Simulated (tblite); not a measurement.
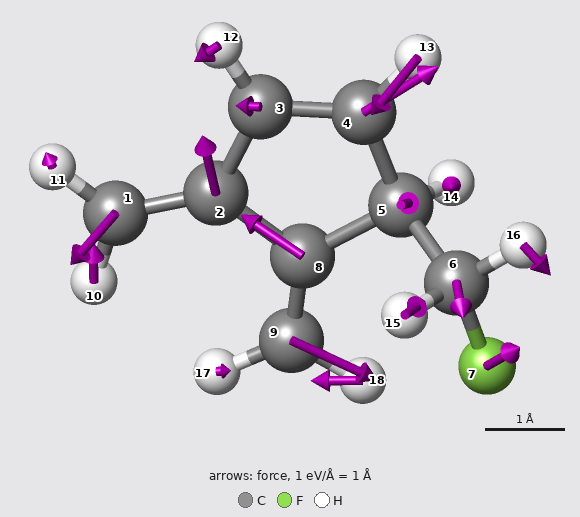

Starting geometry of C$_{8}$H$_{9}$F with the computed forces as purple arrows. The picture is a ball-and-stick view, seen at a tilt.

Level of theory: GFN2-xTB geometry optimisation, gas phase (tblite 0.8.0). 

Is this structure relaxed? If not, where do the atoms go?

It isn't relaxed: the largest force vector, on C9, is 1.28 eV/Å. The final displacements follow the starting forces only in part (cosine between the two patterns 0.32). After 59 geometry steps the energy has fallen by 0.247 eV. The largest move after the best rigid fit is that of F7, 0.31 Å. Largest moves by element: F 0.31 Å, H 0.21 Å, C 0.09 Å. Near-neighbour distances that change, for instance: C4–H13 1.113 → 1.076 Å, C5–C6 1.505 → 1.531 Å, C6–H15 1.116 → 1.095 Å, C1–H10 1.095 → 1.076 Å. Bond angles that change, for instance: C6–C5–C8 107.4° → 112.8°, F7–C6–H16 111.8° → 106.5°, C2–C3–H12 127.6° → 122.5°. The run took 1.7 s on 1 thread of Intel(R) Xeon(R) Processor @ 2.50GHz, with other jobs on the host.
